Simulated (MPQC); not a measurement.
**One shape, several levels: H2O2 (hydrogen peroxide)**

We compute a comparison of 3 runs (HF/def2-SVP, B3LYP/6-31G*, PBE0/def2-SVP) of H2O2 (hydrogen peroxide). 

The calculation is run with MPQC 2.3.1.

6 further runs of the same task are left out: 6 set aside as unsound or not needed.

**1. The molecule**

H2O2: 4 atoms, total charge 0, spin state singlet. SMILES: `OO`. The shape is that of a PBE0-D4/def2-TZVP optimisation.

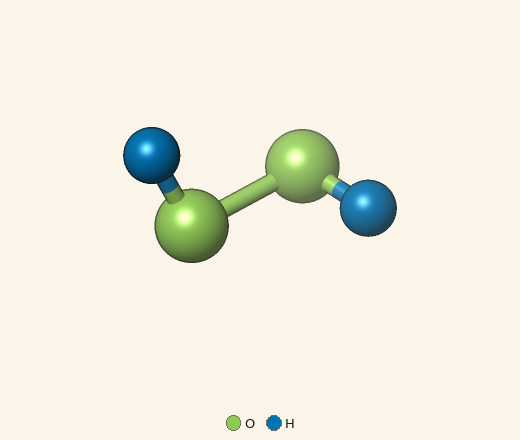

Viewed from a chosen angle; oxygen green, hydrogen blue.

**2. Energy and gradient at HF/def2-SVP (run 1)**

File run.in:

```
% H2O2
molecule<Molecule>: (
  symmetry = c1
  unit = angstrom
  { atoms geometry } = {
    O  [ -0.486800      -0.581100       0.030600 ]
    O  [ 0.048300       0.728400       0.206900 ]
    H  [ 0.186400      -1.117000       0.467400 ]
    H  [ 0.252100       0.969800      -0.704900 ]
  }
)
basis<GaussianBasisSet>: (
  name = "def2-SVP"
  molecule = $:molecule
  basisdir = "."
  puream = yes
)
mpqc: (
  checkpoint = no
  savestate = no
  restart = no
  do_energy = yes
  do_gradient = yes
  optimize = no
  mole<CLHF>: (
    molecule = $:molecule
    basis = $:basis
    total_charge = 0
    memory = 1000000000
    print_evals = yes
    print_npa = yes
    maxiter = 120
    value_accuracy = 1e-08
    guess_wavefunction<CLHF>: (
      molecule = $:molecule
      total_charge = 0
      memory = 1000000000
      value_accuracy = 1e-3
      basis<GaussianBasisSet>: (
        name = "STO-3G"
        molecule = $:molecule
      )
    )
  )
)
```

The basis set def2-SVP is read from a file made from the Basis Set Exchange's data (not shown).

Command:

```bash
$ mpqc run.in > run.out
```

Log:

```text
MPQC: Massively Parallel Quantum Chemistry
[...]
      CLSCF::init: total charge = 0
[...]
      nbasis = 12
[...]
      iter     1 energy = -148.0683585478 delta = 6.09294e-01
[...]
  LUMO is    10   A =   0.180587
  total scf energy = -150.6509588451
[...]
Value of the MolecularEnergy: -150.6509588451
  Gradient of the MolecularEnergy:
      1   -0.0262404284
      2   -0.0151593900
      3   -0.0140941309
      4    0.0070081294
      5    0.0216266109
      6    0.0245187650
      7    0.0151438149
      8   -0.0092637065
      9    0.0087359452
     10    0.0040884842
     11    0.0027964855
     12   -0.0191605792
[...]
      symmetry = c1
[...]
```

It took 0.56 s on 1 thread of Arm Neoverse V1, shared host.

**3. Energy and forces at B3LYP/6-31G(d) (spherical functions) (run 2)**

File run.in:

```
% H2O2
molecule<Molecule>: (
   symmetry = c1
   unit = angstrom
   { atoms geometry } = {
      O  [ -0.486800      -0.581100       0.030600 ]
      O  [ 0.048300       0.728400       0.206900 ]
      H  [ 0.186400      -1.117000       0.467400 ]
      H  [ 0.252100       0.969800      -0.704900 ]
   }
)
basis<GaussianBasisSet>: (
   name = "6-31G*"
   molecule = $:molecule
   basisdir = "."
   puream = yes
)
mpqc: (
   checkpoint = no
   savestate = no
   restart = no
   do_energy = yes
   do_gradient = yes
   optimize = no
   mole<CLKS>: (
      molecule = $:molecule
      basis = $:basis
      total_charge = 0
      memory = 1000000000
      print_evals = yes
      print_npa = yes
      maxiter = 120
      value_accuracy = 1e-08
      functional<StdDenFunctional>: ( name = "B3LYP" )
      integrator<RadialAngularIntegrator>: ( grid = xfine )
      guess_wavefunction<CLHF>: (
         molecule = $:molecule
         total_charge = 0
         memory = 1000000000
         value_accuracy = 1e-3
         basis<GaussianBasisSet>: (
            name = "STO-2G"
            molecule = $:molecule
         )
      )
   )
)
```

The basis set 6-31G* is read from a file made from the Basis Set Exchange's data (not shown).

Command:

```bash
$ mpqc run.in > run.out
```

Log:

```text
MPQC: Massively Parallel Quantum Chemistry
[...]
      CLSCF::init: total charge = 0
[...]
      nbasis = 12
[...]
      iter     1 energy = -143.6246041462 delta = 6.09304e-01
[...]
  Integrated electron density error = -0.000098501368
  iter     1 energy = -151.2743766050 delta = 1.90390e-01
  Integrated electron density error = -0.000030824375
  iter     2 energy = -151.5032847202 delta = 4.45187e-02
[...]
  Integrated electron density error = 0.000000104016
  iter     9 energy = -151.5291602304 delta = 7.28528e-07
  Integrated electron density error = 0.000000104015
  iter    10 energy = -151.5291602304 delta = 4.12505e-07
  Integrated electron density error = 0.000000104015
  iter    11 energy = -151.5291602304 delta = 5.89747e-08
[...]
  LUMO is    10   A =   0.041652
  total scf energy = -151.5291602304
[...]
  Integrated electron density error = 0.000000103879
  Total Gradient:
[...]
Value of the MolecularEnergy: -151.5291602304
  Gradient of the MolecularEnergy:
      1    0.0124715570
      2    0.0099169165
      3    0.0067524931
      4   -0.0046718773
      5   -0.0125270485
      6   -0.0109694560
      7   -0.0063114930
      8    0.0040866675
      9   -0.0040666818
     10   -0.0014881866
     11   -0.0014765355
     12    0.0082836447
[...]
        symmetry = c1
[...]
```

Wall time 6.3 s (1 thread of Arm Neoverse V1, shared host).

**4. Energy and gradient at PBE0/def2-SVP (run 3)**

File run.in:

```
% emacs should use -*- KeyVal -*- mode
molecule<Molecule>: (
   symmetry = c1
   unit = angstrom
   { atoms geometry } = {
      O  [ -0.486800 -0.581100 0.030600 ]
      O  [ 0.048300 0.728400 0.206900 ]
      H  [ 0.186400 -1.117000 0.467400 ]
      H  [ 0.252100 0.969800 -0.704900 ]
   }
)
basis<GaussianBasisSet>: (
   name = "def2-SVP"
   molecule = $:molecule
   basisdir = "."
   puream = yes
)
mpqc: (
   checkpoint = no
   savestate = no
   restart = no
   do_energy = yes
   do_gradient = yes
   optimize = no
   mole<CLKS>: (
      molecule = $:molecule
      basis = $:basis
      total_charge = 0
      memory = 1000000000
      print_evals = yes
      print_npa = yes
      maxiter = 120
      value_accuracy = 1e-08
      functional<SumDenFunctional>: (
         a0 = 0.25
         coefs = [ 0.75 1 ]
         funcs: [ <PBEXFunctional>: () <PBECFunctional>: () ]
      )
      integrator<RadialAngularIntegrator>: ( grid = xfine )
      guess_wavefunction<CLHF>: (
         molecule = $:molecule
         total_charge = 0
         memory = 1000000000
         value_accuracy = 1e-3
         basis<GaussianBasisSet>: (
            name = "STO-3G"
            molecule = $:molecule
         )
      )
   )
)
```

The basis set def2-SVP is read from a file made from the Basis Set Exchange's data (not shown).

Command:

```bash
$ mpqc run.in > run.out
```

Log:

```text
MPQC: Massively Parallel Quantum Chemistry
[...]
      CLSCF::init: total charge = 0
[...]
      nbasis = 12
[...]
      iter     1 energy = -148.0683585478 delta = 6.09294e-01
[...]
  Integrated electron density error = -0.000004243398
  iter     1 energy = -151.0133921724 delta = 1.61600e-01
  Integrated electron density error = -0.000023946234
  iter     2 energy = -151.2002730633 delta = 3.74924e-02
[...]
  Integrated electron density error = -0.000000041673
  iter     9 energy = -151.2637750752 delta = 2.06670e-06
  Integrated electron density error = -0.000000041670
  iter    10 energy = -151.2637750753 delta = 6.72803e-07
  Integrated electron density error = -0.000000041670
  iter    11 energy = -151.2637750753 delta = 5.37200e-08
[...]
  LUMO is    10   A =   0.050136
  total scf energy = -151.2637750753
[...]
  Integrated electron density error = -0.000000042187
  Total Gradient:
[...]
Value of the MolecularEnergy: -151.2637750753
  Gradient of the MolecularEnergy:
      1   -0.0001746054
      2   -0.0056620031
      3    0.0011485785
      4    0.0017440971
      5    0.0051411080
      6   -0.0019883738
      7   -0.0015444681
      8    0.0009417906
      9   -0.0014041387
     10   -0.0000250236
     11   -0.0004208955
     12    0.0022439341
[...]
        symmetry = c1
[...]
```

Wall time 8.7 s (1 thread of Arm Neoverse V1, shared host).

**5. All runs side by side**

```
run                               level  starting guess  integration grid  energy (Eh)  HOMO energy (eV)  LUMO energy (eV)  HOMO–LUMO gap (eV)  wall time
  1                         HF/def2-SVP          STO-3G                 –  -150.650959            -13.02              4.91               17.94     0.56 s
  2  B3LYP/6-31G* (spherical functions)          STO-2G             xfine  -151.529160             -7.31              1.13                8.45      6.3 s
  3                       PBE0/def2-SVP          STO-3G             xfine  -151.263775             -7.75              1.36                9.12      8.7 s
```

**6. Outcome**

| quantity | value |
| --- | --- |
| run 3: total energy | -151.26378 Eh |
| run 3: HOMO energy | -7.75 eV |
| run 3: LUMO energy | 1.36 eV |
| run 3: HOMO–LUMO gap | 9.12 eV |
| run 3: largest force on an atom | 0.297 eV/Å |

In words: The HOMO–LUMO gap runs from 8.45 eV (B3LYP/6-31G*) to 17.94 eV (HF/def2-SVP). The two ends differ in method and basis. Totals of different functionals can't be ranked against each other. All runs together took 16 s, the longest 8.7 s.
